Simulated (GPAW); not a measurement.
**STM contrast on 1T-VSe2 monolayer**

What would a tunnelling microscope show on 1T-VSe2 monolayer?

Calculated with GPAW 26.7.0; GPAW, PAW setups; layer in a repeated cell with vacuum, relaxation of atoms and in-plane cell, in the first sound run; inputs show where later runs differ.

## (1) The structure

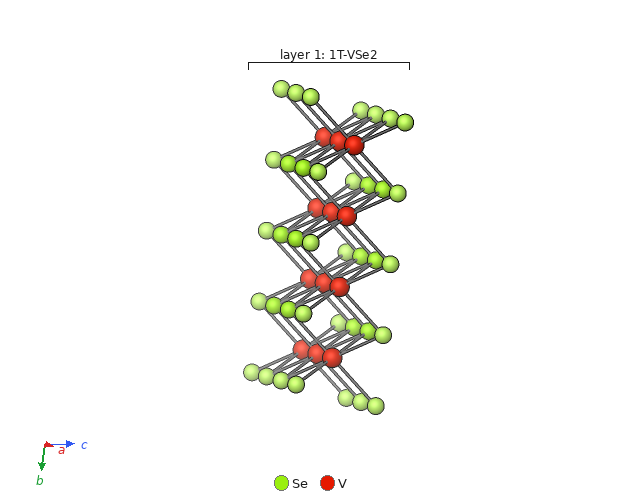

Start, viewed from the side, with the c axis across the page; selenium green, vanadium red. 2×3×1 cells are drawn. Some periodic images of atoms are drawn too.

The cell holds 3 atoms: 2 Se and 1 V. Cell: a = 3.330 Å, b = 3.330 Å, c = 21.492 Å, α = 90.0°, β = 90.0°, γ = 120.0°. Vacuum lies along c.

## (2) Relaxation

Forces are removed first; all later runs use this geometry.

run.py

```python
import json
import numpy as np
from ase import Atoms
from ase.filters import FrechetCellFilter
from ase.optimize import BFGS
from gpaw import GPAW, PW

slab = Atoms(
    ['Se', 'V', 'Se'],
    positions=[
        [1.66500, 0.96129, 9.00000],
        [0.00000, 0.00000, 10.74588],
        [-0.00000, 1.92258, 12.49177]],
    cell=[[3.33, 0.0, 0.0], [-1.665, 2.88386, 0.0], [0.0, 0.0, 21.4918]],
    pbc=[True, True, True],
    magmoms=[0.0, 1.0, 0.0])

slab.calc = GPAW(mode=PW(600), xc='PBE', kpts={'size': (12, 12, 1), 'gamma': True},
                 occupations={'name': 'fermi-dirac', 'width': 0.05}, nbands='160%',
                 convergence={'density': 1e-05}, maxiter=200,
                 symmetry={'tolerance': 1e-3}, txt='slab.txt')
result = {}
# The in-plane cell is free; stress needs a cell that repeats along all three vectors
path = []
opt = BFGS(FrechetCellFilter(slab, mask=[1, 1, 0, 0, 0, 1]), maxstep=0.2)
opt.attach(lambda: path.append((slab.get_potential_energy(), slab.positions.tolist(), slab.get_forces().tolist())))
result['relaxed'] = bool(opt.run(fmax=0.02, steps=45))
result['path'] = path
result['cell'] = slab.cell.tolist()
print('in-plane lattice', slab.cell.cellpar().round(4)[[0, 1, 5]])
energy = slab.get_potential_energy()
fermi = slab.calc.get_fermi_level()
v = slab.calc.get_electrostatic_potential().mean((0, 1)) - fermi
n = slab.calc.get_pseudo_density().mean((0, 1))
L = slab.cell[2, 2]
z = np.arange(len(v)) * L / len(v)
low, high = slab.positions[:, 2].min(), slab.positions[:, 2].max()
below, above = np.interp([low - 6.8, high + 6.8], z, v)
slopes = [np.interp(x, z, np.gradient(v, z)) for x in (low - 6.8, high + 6.8)]
eps = np.array([[slab.calc.get_eigenvalues(k, s) for k in range(len(slab.calc.get_ibz_k_points()))]
                for s in range(slab.calc.get_number_of_spins())]) - fermi
top, bottom = eps[eps < 0].max(), eps[eps > 0].min()
dipole = slab.get_dipole_moment()[2]
print(f'energy {energy:.4f} eV, Fermi level {fermi:.4f} eV, dipole {dipole:.5f} e A')
print(f'potential 6.8 A off the faces, from the Fermi level: lower {below:.4f} eV, upper {above:.4f} eV')
print(f'slope of the potential there: lower {slopes[0]:.5f}, upper {slopes[1]:.5f} eV/A')
print(f'nearest levels on the mesh: {top:.4f} and {bottom:.4f} eV')
print('magnetic moment', round(slab.get_magnetic_moment(), 3))
result.update(energy=energy, fermi=fermi, dipole=dipole, below=below, above=above, slopes=slopes, edges=[top, bottom],
              z=z.tolist(), v=v.tolist(), n=n.tolist(), positions=slab.positions.tolist(),
              forces=slab.get_forces(apply_constraint=False).tolist(), moments=slab.get_magnetic_moments().tolist())
json.dump(result, open('result.json', 'w'))
```

Run with:

```sh
$ OMP_NUM_THREADS=1 OPENBLAS_NUM_THREADS=1 python run.py
```

Log:

```text
Step          Energy          fmax
BFGS:    0      -17.307121        1.602522
BFGS:    1      -17.382330        1.388823
BFGS:    2      -17.548108        0.485564
BFGS:    3      -17.562707        0.245250
BFGS:    4      -17.565197        0.238245
BFGS:    5      -17.580257        0.055765
BFGS:    6      -17.580691        0.010708
in-plane lattice [  3.3516   3.3516 120.    ]
energy -17.5745 eV, Fermi level -1.5482 eV, dipole -0.00015 e A
potential 6.8 A off the faces, from the Fermi level: lower 4.9996 eV, upper 5.0009 eV
slope of the potential there: lower -0.00028, upper -0.00027 eV/A
nearest levels on the mesh: -0.0121 and 0.0268 eV
magnetic moment 0.697
```

The job ended after 6.6 min (1 thread of INTEL XEON PLATINUM 8581C at 2.30GHz (Emerald Rapids), shared host; peak memory 0.5 GiB).

Numbers from this step:

- dipole along the normal: -1.47e-4 e·Å
- levels nearest the Fermi level on the mesh: -0.01214, 0.02684 eV from the Fermi level
- site moments: -0.03857, 0.7121, -0.03857 μB
- sum of the site moments: 0.6350 μB

Table of electrostatic potential energy of an electron (without an applied field's), less the Fermi level, planar mean by z:

| z (Å) | electrostatic potential energy of an electron (without an applied field's), less the Fermi level, planar mean (eV) |
| --- | --- |
| 0 | 5.00 |
| 1 | 5.00 |
| 2 | 5.00 |
| 3 | 5.00 |
| 4 | 5.00 |
| 5 | 5.00 |
| 6 | 4.99 |
| 7 | 4.92 |
| 8 | 3.42 |
| 9 | -17.0 |
| 10 | -4.68 |
| 11 | -10.9 |
| 12 | -12.8 |
| 13 | -1.77 |
| 14 | 4.66 |
| 15 | 4.98 |
| 16 | 5.00 |
| 17 | 5.00 |
| 18 | 5.00 |
| 19 | 5.00 |
| 20 | 5.00 |
| 21 | 5.00 |

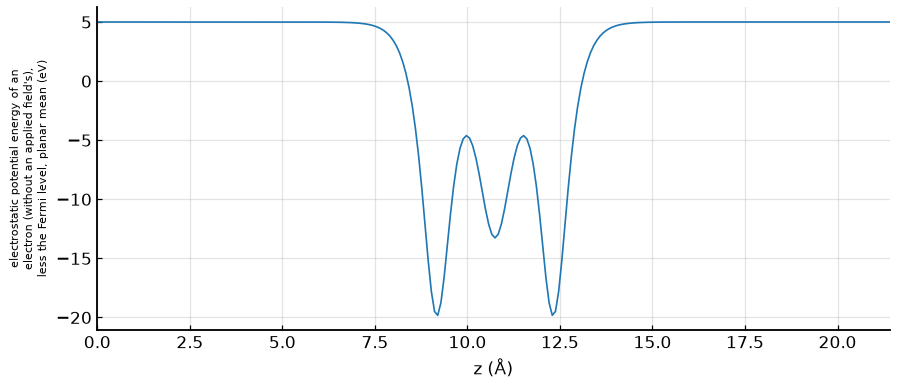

Electrostatic potential energy of an electron (without an applied field's), less the Fermi level, planar mean, plotted against z.

The pseudo valence density, planar mean oscillates, so the rows of the table below give means over windows of 2 Å about each position, cut where the curve ends. Its maxima inside the range that stand out by 2 % of the span (Å: e/Å³): 8.8: 0.375, 9.6: 0.444, 10.7: 1.49, 11.9: 0.444, 12.7: 0.375. Its minima: 9.1: 0.214, 10.0: 0.391, 11.5: 0.391, 12.4: 0.214.

The pseudo valence density, planar mean by z; means over each step:

| z (Å) | pseudo valence density, planar mean (e/Å³) |
| --- | --- |
| 4 | 2.0e-6 |
| 6 | 6.7e-4 |
| 8 | 0.136 |
| 10 | 0.678 |
| 12 | 0.416 |
| 14 | 0.0542 |
| 16 | 1.5e-4 |

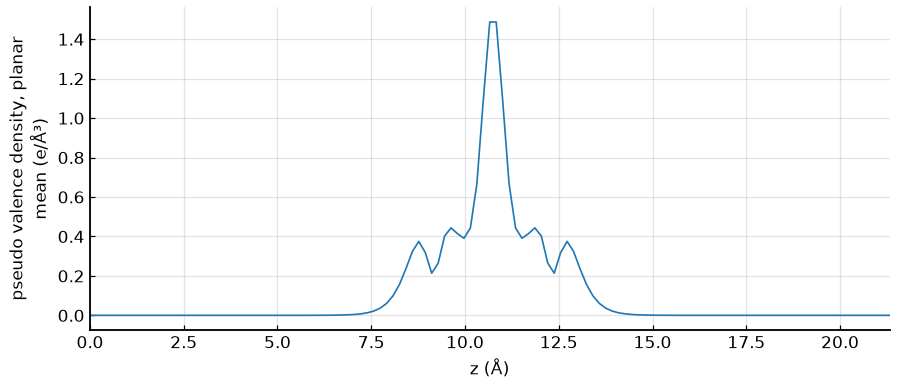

Pseudo valence density, planar mean against z.

Site moment by atom:

| atom | site moment (μB) |
| --- | --- |
| Se1 | -0.039 |
| V2 | 0.712 |
| Se3 | -0.039 |

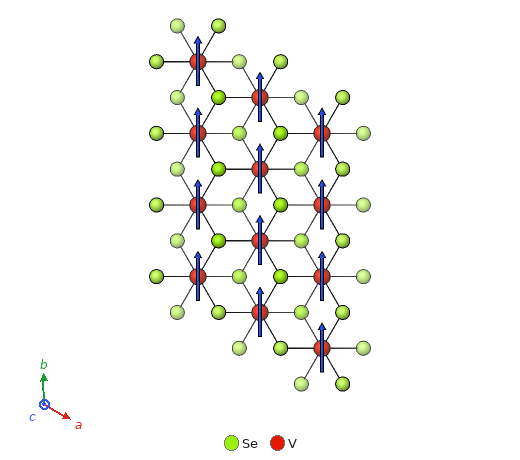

Site moment as arrows, the longest 0.712 μB. Up and down stand for the sign. Arrows give size and sign along the axis of quantisation, drawn up and down the page. 2×3×1 cells are drawn. Some periodic images of atoms are drawn too.

The relaxation lowered the energy of the cell by 0.274 eV (energies extrapolated to zero smearing; the optimiser's log prints free energies). The largest force left on a free atom is 0.011 eV/Å.

## (3) Plane waves, PBE

The work function is the vacuum plateau of the electrostatic potential less the Fermi level; a dipole layer lets the two faces have plateaus of their own.

This step: GPAW, PAW setups; slab in vacuum (GPAW 26.7.0).

The cell differs from the one that the last finished run ended in (c 21.492 → 21.155 Å).

run.py

```python
import json
import numpy as np
from ase import Atoms
from ase.dft.stm import STM
from gpaw import GPAW, PW

slab = Atoms(
    ['Se', 'V', 'Se'],
    positions=[
        [1.67580, 0.96752, 9.00000],
        [-0.00000, 0.00000, 10.57771],
        [-0.00000, 1.93505, 12.15542]],
    cell=[[3.35159, 0.0, 0.0], [-1.6758, 2.90256, 0.0], [0.0, 0.0, 21.1554]],
    pbc=[True, True, False],
    magmoms=[0.0, 1.0, 0.0])

slab.calc = GPAW(mode=PW(400), xc='PBE', kpts={'size': (12, 12, 1), 'gamma': True},
                 occupations={'name': 'fermi-dirac', 'width': 0.05}, nbands='160%',
                 convergence={'density': 1e-05}, maxiter=200,
                 poissonsolver={'dipolelayer': 'xy'},
                 symmetry={'tolerance': 1e-3}, txt='slab.txt')
result = {}
energy = slab.get_potential_energy()
fermi = slab.calc.get_fermi_level()
v = slab.calc.get_electrostatic_potential().mean((0, 1)) - fermi
n = slab.calc.get_pseudo_density().mean((0, 1))
L = slab.cell[2, 2]
z = np.arange(len(v)) * L / len(v)
low, high = slab.positions[:, 2].min(), slab.positions[:, 2].max()
below, above = np.interp([low - 6.8, high + 6.8], z, v)
slopes = [np.interp(x, z, np.gradient(v, z)) for x in (low - 6.8, high + 6.8)]
eps = np.array([[slab.calc.get_eigenvalues(k, s) for k in range(len(slab.calc.get_ibz_k_points()))]
                for s in range(slab.calc.get_number_of_spins())]) - fermi
top, bottom = eps[eps < 0].max(), eps[eps > 0].min()
dipole = slab.get_dipole_moment()[2]
print(f'energy {energy:.4f} eV, Fermi level {fermi:.4f} eV, dipole {dipole:.5f} e A')
print(f'potential 6.8 A off the faces, from the Fermi level: lower {below:.4f} eV, upper {above:.4f} eV')
print(f'slope of the potential there: lower {slopes[0]:.5f}, upper {slopes[1]:.5f} eV/A')
print(f'nearest levels on the mesh: {top:.4f} and {bottom:.4f} eV')
print('magnetic moment', round(slab.get_magnetic_moment(), 3))
result.update(energy=energy, fermi=fermi, dipole=dipole, below=below, above=above, slopes=slopes, edges=[top, bottom],
              z=z.tolist(), v=v.tolist(), n=n.tolist(), positions=slab.positions.tolist(),
              forces=slab.get_forces(apply_constraint=False).tolist(), moments=slab.get_magnetic_moments().tolist())

# Images need the states of the whole zone, up to time reversal
slab.calc = slab.calc.fixed_density(symmetry={'point_group': False}, txt='states.txt', nbands='250%',
                                    convergence={'bands': 'CBM+1.8'})
stm = STM(slab)
result['stm'] = []
for bias in [-2.0, -1.0, 1.5]:
    height = high + 4.0
    current = stm.get_averaged_current(bias, height)
    x, y, h = stm.scan(bias, current)
    i, f = divmod(height / L * stm.ldos.shape[2], 1)
    I = abs((1 - f) * stm.ldos[:, :, int(i)] + f * stm.ldos[:, :, int(i) + 1])
    print(f'bias {bias} V: mean current at 4.0 A {current:.4e}, corrugation {np.ptp(h):.4f} A')
    result['stm'].append(dict(bias=bias, current=current, h=(h - high).tolist(), I=I.tolist()))
json.dump(result, open('result.json', 'w'))
```

Log:

```text
energy -17.5389 eV, Fermi level -1.4943 eV, dipole 0.00035 e A
potential 6.8 A off the faces, from the Fermi level: lower 5.0034 eV, upper 4.9998 eV
slope of the potential there: lower -0.00001, upper 0.00001 eV/A
nearest levels on the mesh: -0.0129 and 0.0263 eV
magnetic moment 0.696
bias -2.0 V: mean current at 4.0 A 1.1090e-05, corrugation 0.1628 A
bias -1.0 V: mean current at 4.0 A 3.0432e-06, corrugation 0.2035 A
bias 1.5 V: mean current at 4.0 A 2.2960e-05, corrugation 0.0516 A
```

Wall time 1.9 min (1 thread); peak memory 0.64 GiB.

Numbers from this step:

| Property | Result |
| --- | --- |
| dipole along the normal | 3.45e-4 e·Å |
| levels nearest the Fermi level on the mesh | -0.01289, 0.02630 eV from the Fermi level |
| upper work function | 5.000 eV |
| lower work function | 5.003 eV |
| site moments | -0.03842, 0.7100, -0.03842 μB |
| corrugation -2 | 0.1628 Å |
| corrugation -1 | 0.2035 Å |
| corrugation 1.5 | 0.05155 Å |
| sum of the site moments | 0.6332 μB |

Table of electrostatic potential energy of an electron (without an applied field's), less the Fermi level, planar mean by z:

| z (Å) | electrostatic potential energy of an electron (without an applied field's), less the Fermi level, planar mean (eV) |
| --- | --- |
| 0 | 5.00 |
| 1 | 5.00 |
| 2 | 5.00 |
| 3 | 5.00 |
| 4 | 5.00 |
| 5 | 5.00 |
| 6 | 5.00 |
| 7 | 4.87 |
| 8 | 2.37 |
| 9 | -19.6 |
| 10 | -5.80 |
| 11 | -7.98 |
| 12 | -17.8 |
| 13 | 0.801 |
| 14 | 4.79 |
| 15 | 4.99 |
| 16 | 5.00 |
| 17 | 5.00 |
| 18 | 5.00 |
| 19 | 5.00 |
| 20 | 5.00 |
| 21 | 5.00 |

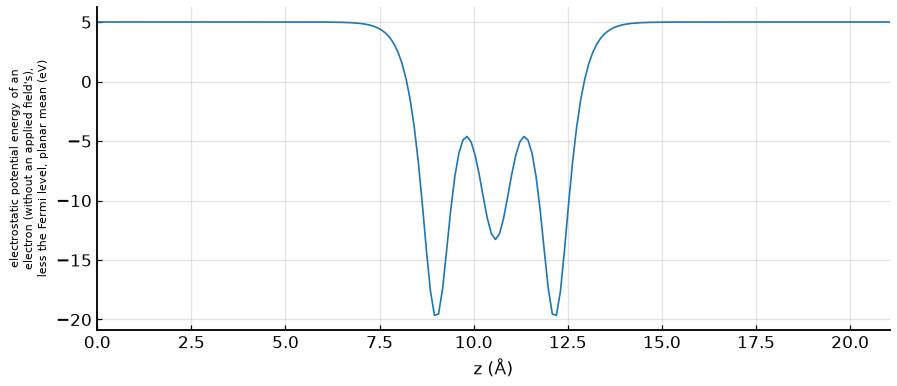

Electrostatic potential energy of an electron (without an applied field's), less the Fermi level, planar mean, plotted against z.

The pseudo valence density, planar mean oscillates, so the rows of the table below give means over windows of 2 Å about each position, cut where the curve ends. Its maxima inside the range that stand out by 2 % of the span (Å: e/Å³): 8.6: 0.374, 9.5: 0.440, 10.6: 1.55, 11.7: 0.440, 12.5: 0.374. Its minima: 9.1: 0.231, 9.7: 0.398, 11.4: 0.398, 12.1: 0.231.

Table of pseudo valence density, planar mean by z; means over each step:

| z (Å) | pseudo valence density, planar mean (e/Å³) |
| --- | --- |
| 4 | 3.3e-6 |
| 6 | 0.00116 |
| 8 | 0.157 |
| 10 | 0.730 |
| 12 | 0.362 |
| 14 | 0.0353 |
| 16 | 9.4e-5 |

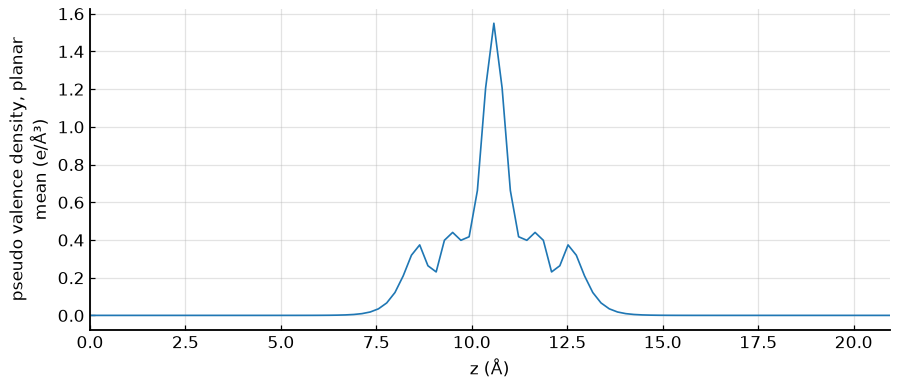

Pseudo valence density, planar mean, plotted against z.

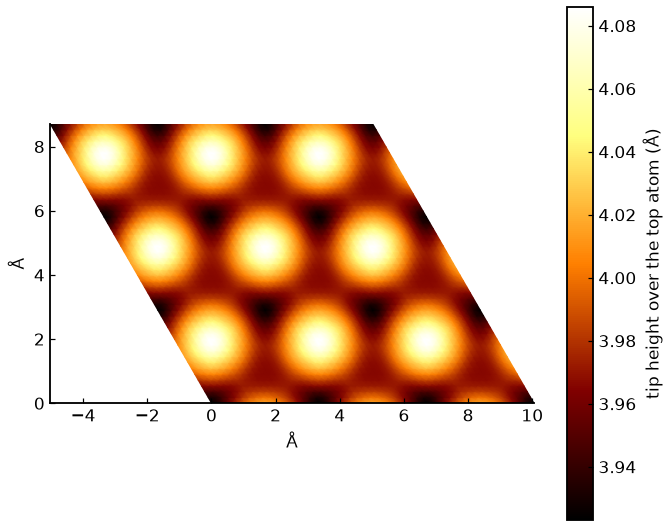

Tip height over the top atom over a1 and a2. Sample bias -2 V, constant current at the mean current 4.0 Å over the top atom. The cell is repeated, with its origin at the lower left corner.

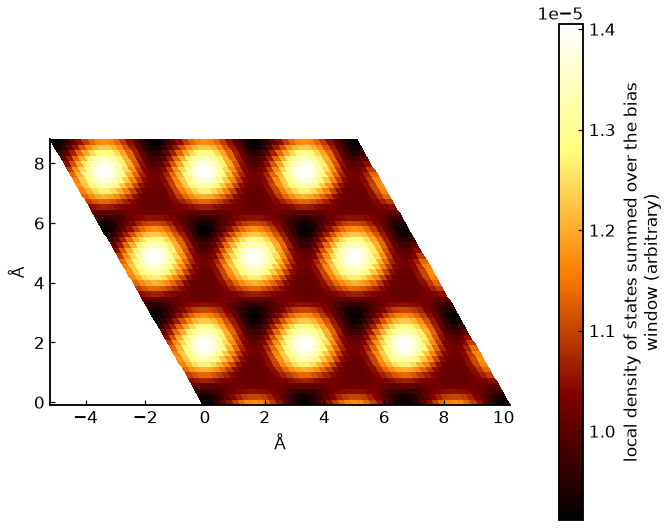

Local density of states summed over the bias window over a1 and a2. Sample bias -2 V, constant height 4.0 Å over the top atom. The cell is repeated, with its origin at the lower left corner.

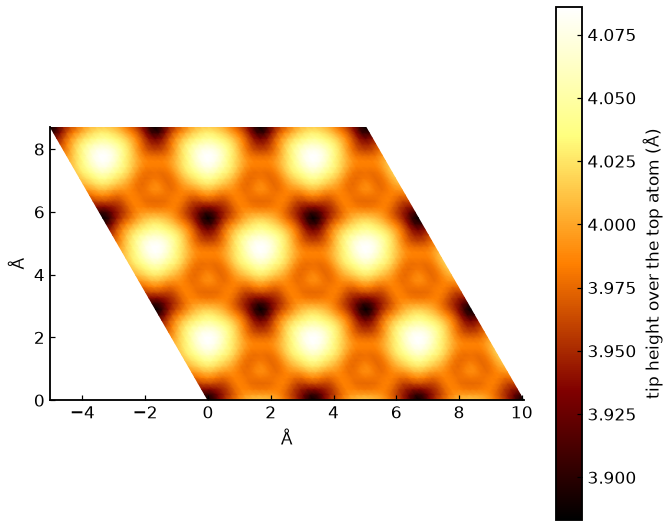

Tip height over the top atom over a1 and a2. Sample bias -1 V, constant current at the mean current 4.0 Å over the top atom. The cell is repeated, with its origin at the lower left corner.

(Continued in part 2 of 2.)

[Logs are printed without paths, hosts, clocks, repeated set-up lines and the standing remarks that a program may print on its own settings, such as how far it seeks lower states.]

[Hosts, paths, dates, database ids (printed as entryN), source tags and the programs' standing remarks are cut or masked in the printed files.]
